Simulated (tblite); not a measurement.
**C2H8O2Si3: geometry relaxation**

The run: geometry relaxation of C2H8O2Si3. Method and program: GFN2-xTB geometry optimisation, gas phase (tblite 0.8.0).

It belongs to a series of runs on one base structure; here: constitutional isomer.

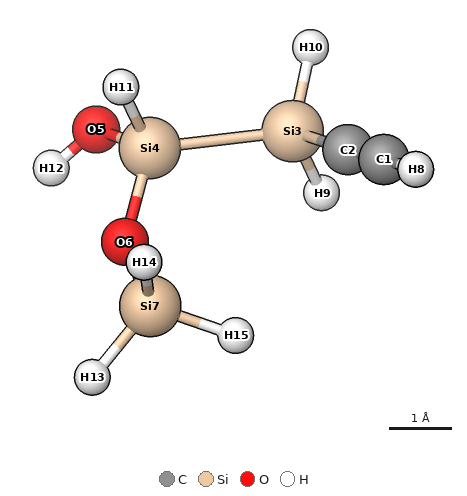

The starting structure (ball-and-stick view, seen at a tilt; atoms are numbered from 1 in the order of the input). Bond lengths as drawn: C–C 1.20 Å, C–H 1.06 Å, C–Si 1.88 Å, H–O 0.97 Å, H–Si 1.48 to 1.49 Å, O–Si 1.65 to 1.67 Å and Si–Si 2.35 Å.

### Results in brief

| quantity | value |
| --- | --- |
| outcome | converged |
| total energy | −592.1140 eV |
| hardware | 1 CPU thread, shared host |
| wall time | 1.8 s |
| peak memory | 0.18 GiB |

### The input
```
{"job": {"kind": "relax", "xc": "GFN2-xTB", "basis": "xTB"}, "charge": 0, "multiplicity": 1}
C      1.803200    -1.333000    -2.281600
C      1.804500    -0.609700    -1.326300
Si     1.849900     0.504300     0.189200
Si    -0.072000     0.109100     1.483400
O     -0.077500     1.028900     2.877400
O     -1.478100     0.421200     0.666400
Si    -2.214300    -0.013200    -0.750600
H      1.793300    -1.958900    -3.134200
H      1.858800     1.928500    -0.251300
H      3.069900     0.251500     0.984800
H     -0.092600    -1.321000     1.912600
H     -0.941900     1.412500     3.097100
H     -3.605700     0.511500    -0.744800
H     -2.235700    -1.494800    -0.861100
H     -1.466300     0.571100    -1.882800
```

The first line tells a small driver script what to run in tblite; the rest is the geometry in Å.

Run as:
```bash
OMP_NUM_THREADS=1 python <driver script> task.json out
```

### The program's output
```
step      E/eV     max force
  0    -591.85582    1.332
  1    -591.89574    2.413
  2    -591.95781    0.910
  3    -591.98960    0.786
  4    -592.02033    0.353
  5    -592.03001    0.336
  6    -592.05090    0.375
  7    -592.06100    0.309
  8    -592.07423    0.288
  9    -592.07986    0.181
 10    -592.08386    0.138
 11    -592.08621    0.146
 12    -592.08842    0.169
 13    -592.09089    0.166
 14    -592.09373    0.166
 15    -592.09603    0.103
 16    -592.09730    0.074
 17    -592.09800    0.068
 18    -592.09865    0.081
 19    -592.09944    0.096
 20    -592.10052    0.097
 21    -592.10190    0.098
 22    -592.10335    0.092
 23    -592.10448    0.071
 24    -592.10522    0.076
 25    -592.10593    0.083
 26    -592.10688    0.088
 27    -592.10794    0.096
 28    -592.10877    0.070
 29    -592.10924    0.046
 30    -592.10953    0.039
 31    -592.10984    0.056
 32    -592.11021    0.054
 33    -592.11052    0.098
 34    -592.11074    0.039
 35    -592.11092    0.022
 36    -592.11105    0.028
 37    -592.11115    0.030
 38    -592.11128    0.034
 39    -592.11143    0.032
 40    -592.11161    0.044
 41    -592.11175    0.034
 42    -592.11183    0.023
 43    -592.11191    0.023
 44    -592.11206    0.038
 45    -592.11227    0.057
 46    -592.11248    0.050
 47    -592.11259    0.021
 48    -592.11263    0.014
 49    -592.11266    0.017
 50    -592.11273    0.034
 51    -592.11284    0.046
 52    -592.11297    0.039
 53    -592.11305    0.021
 54    -592.11308    0.013
 55    -592.11311    0.019
 56    -592.11315    0.031
 57    -592.11322    0.037
 58    -592.11331    0.029
 59    -592.11337    0.017
 60    -592.11340    0.013
 61    -592.11344    0.024
 62    -592.11351    0.039
 63    -592.11362    0.048
 64    -592.11374    0.039
 65    -592.11382    0.016
 66    -592.11384    0.013
 67    -592.11385    0.012
 68    -592.11388    0.014
 69    -592.11392    0.019
 70    -592.11396    0.016
 71    -592.11399    0.009
```

### Trajectory as extended XYZ (Å, eV, eV/Å), 15 of the 72 frames kept, from step=0 to step=71
```
15
Properties=species:S:1:pos:R:3:forces:R:3 step=0 energy=-591.85582
C     1.8032   -1.3330   -2.2816   -0.0120  -0.3680  -0.5410
C     1.8045   -0.6097   -1.3263    0.1760   0.7320   0.9250
Si    1.8499    0.5043    0.1892   -0.7670   0.0720   0.1520
Si   -0.0720    0.1091    1.4834    0.4170  -0.0140   0.3990
O    -0.0775    1.0289    2.8774   -0.8220  -0.2530  -1.0170
O    -1.4781    0.4212    0.6664   -0.0280  -0.3570  -0.5530
Si   -2.2143   -0.0132   -0.7506    0.0590  -0.0080   0.2460
H     1.7933   -1.9589   -3.1342   -0.0220   0.0880   0.1530
H     1.8588    1.9285   -0.2513    0.1900  -0.3000  -0.1170
H     3.0699    0.2515    0.9848   -0.0600  -0.0260  -0.2510
H    -0.0926   -1.3210    1.9126   -0.2610   0.3900  -0.0520
H    -0.9419    1.4125    3.0971    0.6440  -0.2210  -0.0170
H    -3.6057    0.5115   -0.7448    0.4770  -0.0700   0.2550
H    -2.2357   -1.4948   -0.8611    0.0620   0.4250   0.1130
H    -1.4663    0.5711   -1.8828   -0.0530  -0.0880   0.3030
15
Properties=species:S:1:pos:R:3:forces:R:3 step=5 energy=-592.03001
C     1.8015   -1.3130   -2.2621   -0.0070   0.0820   0.0940
C     1.8217   -0.5868   -1.3006   -0.0030   0.0640   0.0730
Si    1.7915    0.5105    0.2097    0.1670   0.0240  -0.1320
Si   -0.0671    0.0846    1.4615    0.0090  -0.0200   0.1630
O    -0.1111    1.0152    2.7935   -0.0780   0.2000  -0.0450
O    -1.4468    0.3794    0.6359   -0.1750  -0.0040  -0.1470
Si   -2.2043   -0.0155   -0.7424    0.0180  -0.0330  -0.0790
H     1.7916   -1.9432   -3.1090    0.0060   0.0650   0.0900
H     1.8817    1.9000   -0.2710    0.0520   0.0240  -0.1180
H     3.0467    0.2501    0.9453   -0.0700  -0.0260  -0.0820
H    -0.1297   -1.2960    1.9138   -0.1770  -0.2720   0.0880
H    -0.9247    1.4099    3.1086    0.1280  -0.1150  -0.0740
H    -3.5608    0.5121   -0.7043   -0.0320   0.1230   0.2420
H    -2.2283   -1.4638   -0.8484    0.0190  -0.1950   0.0120
H    -1.4664    0.5646   -1.8525    0.1420   0.0830  -0.0850
15
Properties=species:S:1:pos:R:3:forces:R:3 step=10 energy=-592.08386
C     1.7987   -1.2875   -2.2363   -0.0010  -0.0450  -0.0570
C     1.8273   -0.5624   -1.2779   -0.0630   0.0430   0.0260
Si    1.7788    0.5360    0.2141    0.0880  -0.0260   0.0650
Si   -0.0801    0.0462    1.4645   -0.0460   0.0200  -0.0270
O    -0.1046    1.0609    2.7337    0.0250   0.0520  -0.0160
O    -1.4453    0.3510    0.6100    0.0170  -0.0880  -0.0270
Si   -2.2024   -0.0330   -0.7732    0.0840   0.0360   0.1040
H     1.7925   -1.9208   -3.0761    0.0070  -0.0220  -0.0350
H     1.9086    1.9025   -0.3210   -0.0260   0.0460  -0.0060
H     3.0389    0.2375    0.9153    0.0170   0.0250   0.0460
H    -0.2065   -1.3413    1.9361   -0.0760   0.0720   0.0120
H    -0.9208    1.3892    3.1055    0.0200  -0.0710  -0.0290
H    -3.5368    0.5453   -0.6117    0.0650  -0.0160   0.0130
H    -2.2212   -1.4948   -0.8457   -0.0340   0.0520  -0.0960
H    -1.4315    0.5791   -1.8594   -0.0780  -0.0780   0.0240
15
Properties=species:S:1:pos:R:3:forces:R:3 step=15 energy=-592.09603
C     1.7976   -1.2851   -2.2345   -0.0080   0.0280   0.0290
C     1.8067   -0.5543   -1.2783    0.0240  -0.0310  -0.0180
Si    1.7962    0.5391    0.2228   -0.0650   0.0050  -0.0510
Si   -0.0728    0.0448    1.4645    0.1010  -0.0220  -0.0020
O    -0.0898    1.0902    2.7087    0.0070   0.0170  -0.0240
O    -1.4388    0.3254    0.6126    0.0370   0.0330   0.0410
Si   -2.1935   -0.0372   -0.7668   -0.0710  -0.0300  -0.0360
H     1.7950   -1.9193   -3.0758   -0.0050   0.0180   0.0170
H     1.9043    1.9097   -0.3282   -0.0080  -0.0690   0.0670
H     3.0520    0.2433    0.9310    0.0220   0.0250   0.0100
H    -0.2544   -1.3302    1.9500    0.0150   0.0380   0.0430
H    -0.9177    1.3604    3.0990    0.0010  -0.0070   0.0360
H    -3.5133    0.5511   -0.5817   -0.0630   0.0290   0.0110
H    -2.2328   -1.4905   -0.8824   -0.0270  -0.0660  -0.0500
H    -1.4432    0.5606   -1.8629    0.0390   0.0300  -0.0720
15
Properties=species:S:1:pos:R:3:forces:R:3 step=20 energy=-592.10052
C     1.7949   -1.2837   -2.2353    0.0020  -0.0040  -0.0030
C     1.8085   -0.5562   -1.2773    0.0250  -0.0090   0.0090
Si    1.7964    0.5342    0.2239    0.0650  -0.0280  -0.0070
Si   -0.0621    0.0438    1.4651   -0.0640   0.0300   0.0100
O    -0.0834    1.1050    2.6955   -0.0210   0.0290   0.0110
O    -1.4279    0.3187    0.6076   -0.0270  -0.0370  -0.0860
Si   -2.1988   -0.0405   -0.7686   -0.0090   0.0000  -0.0520
H     1.7937   -1.9172   -3.0763   -0.0110   0.0080  -0.0020
H     1.8999    1.9030   -0.3133   -0.0070   0.0340   0.0060
H     3.0569    0.2546    0.9354   -0.0080   0.0050  -0.0110
H    -0.2603   -1.3166    1.9704    0.0260  -0.0490   0.0600
H    -0.9115    1.3469    3.1059    0.0440  -0.0060   0.0150
H    -3.5195    0.5580   -0.5716    0.0560  -0.0290  -0.0040
H    -2.2462   -1.4991   -0.9090   -0.0210   0.0770   0.0030
H    -1.4450    0.5571   -1.8743   -0.0500  -0.0220   0.0510
15
Properties=species:S:1:pos:R:3:forces:R:3 step=25 energy=-592.10593
C     1.7924   -1.2820   -2.2359    0.0190  -0.0120  -0.0020
C     1.8241   -0.5625   -1.2724    0.0060   0.0100   0.0120
Si    1.8033    0.5249    0.2299    0.0030   0.0230   0.0290
Si   -0.0648    0.0415    1.4663    0.0220  -0.0290  -0.0120
O    -0.0782    1.1353    2.6687   -0.0220  -0.0150  -0.0320
O    -1.4132    0.2924    0.5761    0.0020  -0.0540   0.0490
Si   -2.2114   -0.0459   -0.7877    0.0400   0.0200   0.0240
H     1.7865   -1.9117   -3.0794   -0.0130   0.0010  -0.0130
H     1.8924    1.9023   -0.2902   -0.0070   0.0170  -0.0230
H     3.0680    0.2708    0.9389    0.0140  -0.0310   0.0110
H    -0.2603   -1.3042    2.0230    0.0080   0.0280  -0.0030
H    -0.8914    1.3288    3.1289    0.0020   0.0340   0.0400
H    -3.5160    0.5625   -0.5544   -0.0400   0.0100  -0.0190
H    -2.2765   -1.4955   -0.9487   -0.0300  -0.0440   0.0080
H    -1.4592    0.5515   -1.8849   -0.0050   0.0440  -0.0700
15
Properties=species:S:1:pos:R:3:forces:R:3 step=30 energy=-592.10953
C     1.7979   -1.2816   -2.2328    0.0010   0.0170   0.0140
C     1.8378   -0.5653   -1.2666   -0.0030   0.0110  -0.0010
Si    1.8127    0.5249    0.2367   -0.0120  -0.0010  -0.0130
Si   -0.0603    0.0342    1.4661    0.0030   0.0170   0.0250
O    -0.0854    1.1540    2.6434    0.0140   0.0280   0.0240
O    -1.4064    0.2528    0.5661    0.0010  -0.0310  -0.0070
Si   -2.2133   -0.0465   -0.8006   -0.0330  -0.0180  -0.0110
H     1.7767   -1.9045   -3.0822    0.0050   0.0130   0.0220
H     1.8851    1.9062   -0.2823    0.0110  -0.0260  -0.0080
H     3.0794    0.2700    0.9445   -0.0090  -0.0120   0.0030
H    -0.2559   -1.2932    2.0601    0.0150  -0.0140  -0.0120
H    -0.8718    1.3279    3.1564    0.0170  -0.0050  -0.0250
H    -3.5175    0.5650   -0.5515    0.0150   0.0070  -0.0250
H    -2.3074   -1.4966   -0.9707   -0.0020   0.0090  -0.0080
H    -1.4762    0.5607   -1.9085   -0.0230   0.0040   0.0220
15
Properties=species:S:1:pos:R:3:forces:R:3 step=36 energy=-592.11105
C     1.8004   -1.2767   -2.2288   -0.0070   0.0000  -0.0060
C     1.8415   -0.5611   -1.2627   -0.0100   0.0040   0.0050
Si    1.8127    0.5248    0.2406    0.0180  -0.0040   0.0210
Si   -0.0583    0.0352    1.4710   -0.0050  -0.0050  -0.0060
O    -0.0814    1.1678    2.6370   -0.0200  -0.0100  -0.0090
O    -1.4031    0.2240    0.5615   -0.0070   0.0010   0.0020
Si   -2.2197   -0.0515   -0.8053    0.0050  -0.0020   0.0110
H     1.7754   -1.8987   -3.0776    0.0110  -0.0070  -0.0070
H     1.8873    1.9014   -0.2843    0.0150   0.0140  -0.0070
H     3.0792    0.2639    0.9483   -0.0180   0.0000   0.0010
H    -0.2455   -1.2916    2.0702    0.0160   0.0050   0.0050
H    -0.8620    1.3302    3.1624    0.0140   0.0060  -0.0150
H    -3.5181    0.5712   -0.5599   -0.0070   0.0080   0.0070
H    -2.3217   -1.4988   -0.9830   -0.0060  -0.0080  -0.0170
H    -1.4910    0.5680   -1.9113    0.0020  -0.0030   0.0160
15
Properties=species:S:1:pos:R:3:forces:R:3 step=41 energy=-592.11175
C     1.7981   -1.2722   -2.2277    0.0090  -0.0050   0.0010
C     1.8375   -0.5586   -1.2599    0.0040  -0.0050  -0.0080
Si    1.8154    0.5269    0.2443   -0.0200   0.0050  -0.0270
Si   -0.0577    0.0325    1.4688   -0.0020   0.0020   0.0020
O    -0.0827    1.1734    2.6256    0.0020   0.0090   0.0020
O    -1.4050    0.2072    0.5610   -0.0080  -0.0160   0.0100
Si   -2.2260   -0.0572   -0.8051   -0.0070   0.0080  -0.0040
H     1.7807   -1.8962   -3.0758   -0.0020   0.0070   0.0010
H     1.8971    1.9020   -0.2869    0.0130  -0.0050   0.0150
H     3.0766    0.2591    0.9557    0.0070   0.0000   0.0080
H    -0.2328   -1.2900    2.0808    0.0050   0.0000  -0.0020
H    -0.8555    1.3352    3.1617   -0.0070   0.0010  -0.0110
H    -3.5191    0.5782   -0.5591    0.0000  -0.0150   0.0150
H    -2.3338   -1.5028   -1.0003   -0.0080   0.0140   0.0030
H    -1.4973    0.5706   -1.9050    0.0170   0.0000  -0.0070
15
Properties=species:S:1:pos:R:3:forces:R:3 step=46 energy=-592.11248
C     1.8006   -1.2718   -2.2277    0.0060  -0.0020  -0.0100
C     1.8370   -0.5579   -1.2603    0.0110   0.0090  -0.0020
Si    1.8136    0.5285    0.2418    0.0290  -0.0110   0.0390
Si   -0.0582    0.0308    1.4668    0.0070   0.0060   0.0010
O    -0.0849    1.1837    2.6118    0.0060   0.0050  -0.0070
O    -1.4122    0.1803    0.5649    0.0020  -0.0030   0.0000
Si   -2.2323   -0.0575   -0.8069    0.0140  -0.0030   0.0050
H     1.7846   -1.8925   -3.0772   -0.0020  -0.0160  -0.0170
H     1.9147    1.9042   -0.2813   -0.0050   0.0080   0.0000
H     3.0715    0.2557    0.9635   -0.0300  -0.0010  -0.0200
H    -0.2176   -1.2870    2.0926   -0.0010   0.0000  -0.0020
H    -0.8529    1.3410    3.1554   -0.0210   0.0050   0.0000
H    -3.5220    0.5773   -0.5465   -0.0070   0.0060  -0.0010
H    -2.3524   -1.4992   -1.0181   -0.0040  -0.0050  -0.0020
H    -1.4940    0.5723   -1.9009   -0.0060   0.0020   0.0160
15
Properties=species:S:1:pos:R:3:forces:R:3 step=51 energy=-592.11284
C     1.8038   -1.2711   -2.2303    0.0030   0.0020   0.0010
C     1.8400   -0.5557   -1.2636    0.0050  -0.0040  -0.0090
Si    1.8152    0.5280    0.2426   -0.0260  -0.0030  -0.0380
Si   -0.0566    0.0320    1.4673   -0.0060  -0.0040   0.0020
O    -0.0871    1.1874    2.6098   -0.0090   0.0010   0.0020
O    -1.4145    0.1730    0.5696    0.0050  -0.0020   0.0020
Si   -2.2338   -0.0594   -0.8032   -0.0090   0.0010   0.0040
H     1.7864   -1.8943   -3.0794    0.0010   0.0120   0.0140
H     1.9196    1.9046   -0.2794   -0.0050  -0.0030   0.0060
H     3.0667    0.2499    0.9643    0.0360  -0.0110   0.0140
H    -0.2099   -1.2873    2.0918    0.0000   0.0050   0.0050
H    -0.8588    1.3468    3.1484   -0.0040   0.0010  -0.0100
H    -3.5236    0.5782   -0.5459    0.0040  -0.0010   0.0060
H    -2.3582   -1.4997   -1.0221    0.0000  -0.0010   0.0040
H    -1.4938    0.5756   -1.8917    0.0050   0.0060  -0.0020
15
Properties=species:S:1:pos:R:3:forces:R:3 step=56 energy=-592.11315
C     1.8086   -1.2699   -2.2336   -0.0020   0.0010  -0.0010
C     1.8469   -0.5536   -1.2679   -0.0060   0.0030   0.0030
Si    1.8159    0.5258    0.2399    0.0190   0.0020   0.0240
Si   -0.0554    0.0308    1.4675    0.0080   0.0010  -0.0010
O    -0.0931    1.1965    2.5995    0.0030  -0.0040   0.0010
O    -1.4153    0.1556    0.5717   -0.0010  -0.0030  -0.0030
Si   -2.2376   -0.0611   -0.8014   -0.0010   0.0010  -0.0050
H     1.7882   -1.8933   -3.0814    0.0070  -0.0040  -0.0110
H     1.9244    1.9055   -0.2728   -0.0060  -0.0070   0.0000
H     3.0676    0.2425    0.9664   -0.0100   0.0000  -0.0140
H    -0.2025   -1.2838    2.1024    0.0010   0.0000   0.0090
H    -0.8643    1.3519    3.1399   -0.0070   0.0040  -0.0080
H    -3.5241    0.5794   -0.5363   -0.0010   0.0040   0.0020
H    -2.3710   -1.4988   -1.0321    0.0050   0.0020   0.0040
H    -1.4929    0.5804   -1.8836   -0.0050   0.0000   0.0000
15
Properties=species:S:1:pos:R:3:forces:R:3 step=61 energy=-592.11344
C     1.8118   -1.2672   -2.2370    0.0040   0.0000   0.0000
C     1.8493   -0.5499   -1.2717   -0.0080  -0.0100   0.0030
Si    1.8204    0.5220    0.2423   -0.0180  -0.0060  -0.0140
Si   -0.0526    0.0292    1.4679   -0.0040  -0.0090   0.0110
O    -0.0980    1.2019    2.5928    0.0000   0.0030  -0.0010
O    -1.4143    0.1389    0.5727    0.0090   0.0050   0.0030
Si   -2.2417   -0.0619   -0.7996    0.0070   0.0020   0.0070
H     1.7948   -1.8913   -3.0850    0.0030   0.0110   0.0020
H     1.9235    1.9026   -0.2676    0.0060   0.0040   0.0020
H     3.0716    0.2324    0.9638    0.0090   0.0020   0.0010
H    -0.1963   -1.2792    2.1158    0.0020  -0.0080   0.0040
H    -0.8751    1.3589    3.1241   -0.0040   0.0070  -0.0050
H    -3.5247    0.5835   -0.5273    0.0030  -0.0030  -0.0010
H    -2.3779   -1.4982   -1.0368   -0.0030   0.0030  -0.0030
H    -1.4954    0.5863   -1.8764   -0.0070   0.0000  -0.0090
15
Properties=species:S:1:pos:R:3:forces:R:3 step=66 energy=-592.11384
C     1.8180   -1.2641   -2.2421    0.0000  -0.0010  -0.0030
C     1.8455   -0.5514   -1.2733    0.0000  -0.0030   0.0010
Si    1.8205    0.5155    0.2436    0.0020  -0.0030   0.0010
Si   -0.0487    0.0222    1.4750   -0.0020   0.0040   0.0010
O    -0.1050    1.2089    2.5850    0.0010  -0.0050   0.0050
O    -1.4089    0.1220    0.5763    0.0030  -0.0040  -0.0050
Si   -2.2426   -0.0608   -0.7946    0.0010  -0.0050  -0.0010
H     1.8067   -1.8839   -3.0931    0.0000   0.0020  -0.0050
H     1.9261    1.8989   -0.2587    0.0000  -0.0010  -0.0010
H     3.0767    0.2217    0.9561   -0.0030   0.0020   0.0040
H    -0.1865   -1.2804    2.1369   -0.0050   0.0040  -0.0050
H    -0.8929    1.3740    3.0976   -0.0010   0.0120   0.0050
H    -3.5233    0.5862   -0.5148    0.0030   0.0010   0.0070
H    -2.3867   -1.4942   -1.0428    0.0000  -0.0040  -0.0030
H    -1.5033    0.5933   -1.8728    0.0000   0.0010   0.0010
15
Properties=species:S:1:pos:R:3:forces:R:3 step=71 energy=-592.11399
C     1.8212   -1.2616   -2.2455   -0.0010   0.0040   0.0010
C     1.8463   -0.5532   -1.2734    0.0030  -0.0010  -0.0010
Si    1.8219    0.5114    0.2453    0.0010   0.0050   0.0020
Si   -0.0472    0.0206    1.4780    0.0070   0.0000   0.0000
O    -0.1093    1.2154    2.5789   -0.0030   0.0040   0.0030
O    -1.4037    0.1019    0.5731   -0.0010   0.0050   0.0030
Si   -2.2447   -0.0644   -0.7947   -0.0060   0.0030  -0.0050
H     1.8113   -1.8775   -3.0993   -0.0010   0.0010  -0.0030
H     1.9288    1.8963   -0.2543   -0.0020  -0.0090  -0.0020
H     3.0782    0.2172    0.9575   -0.0020  -0.0010   0.0030
H    -0.1844   -1.2764    2.1493   -0.0010  -0.0070   0.0030
H    -0.8972    1.3868    3.0897    0.0030   0.0020  -0.0030
H    -3.5196    0.5888   -0.5017    0.0000  -0.0050   0.0010
H    -2.3975   -1.4948   -1.0545    0.0010   0.0000  -0.0010
H    -1.5085    0.5975   -1.8702    0.0010  -0.0020  -0.0010
```

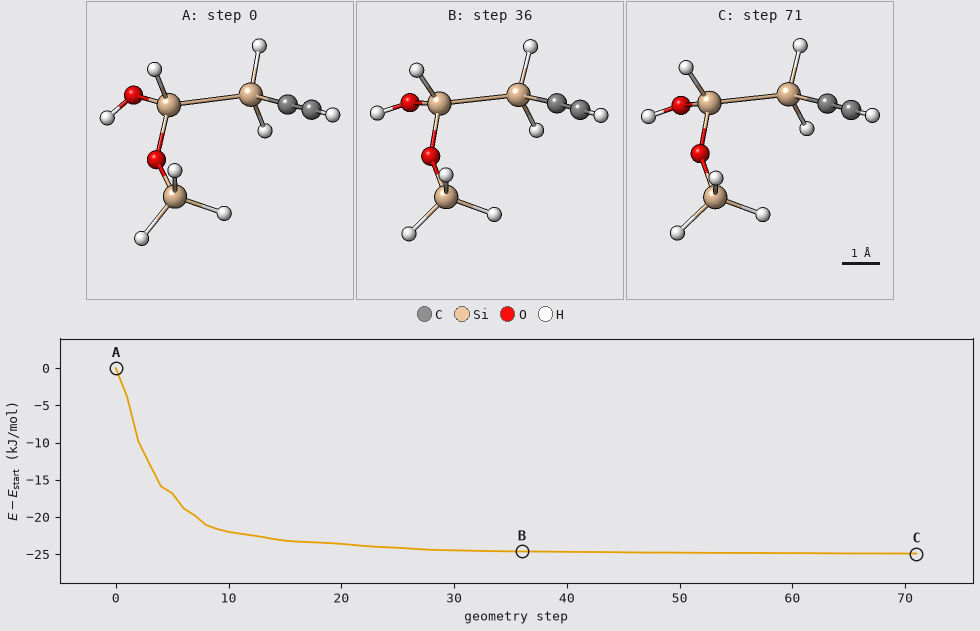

Frames of the relaxation (ball-and-stick view, seen at a tilt) above the curves, on which the letters mark them (steps are counted from 0).

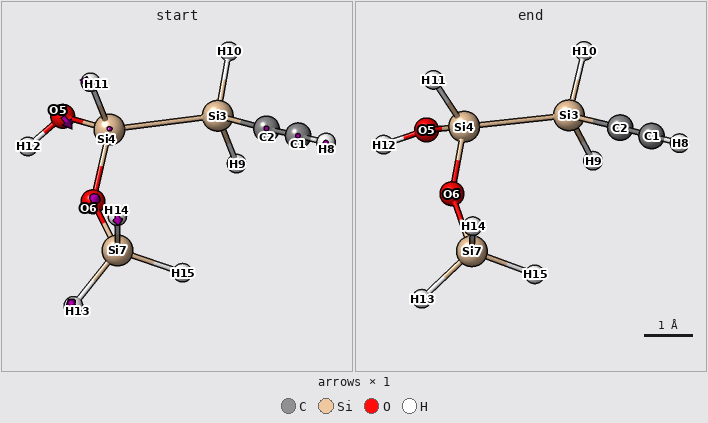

Before (left) and after (right) the relaxation, at one scale (ball-and-stick view, seen at a tilt). The pink arrows give the displacements, at true length. O5 moves most after the best rigid fit: 0.35 Å. Largest moves by element: O 0.35 Å, H 0.27 Å, Si 0.09 Å, C 0.09 Å. Among the contacts that change: Si3–Si4 2.350 → 2.292 Å, Si4–O5 1.670 → 1.626 Å, O6–Si7 1.655 → 1.614 Å, C2–Si3 1.881 → 1.855 Å. Among the angles that change: Si4–O6–Si7 138.7° → 153.8°, Si3–Si4–H11 109.3° → 120.8°, Si3–Si4–O5 111.7° → 103.8°. After 71 geometry steps the energy has fallen by 24.9 kJ/mol. Largest force component: 1 eV/Å at the start, 0.009 eV/Å at the end. (Atoms are counted from 1 in the order of the input.)

Hardware used: one thread of Intel Xeon at 2.5 GHz. The machine was shared with other jobs.
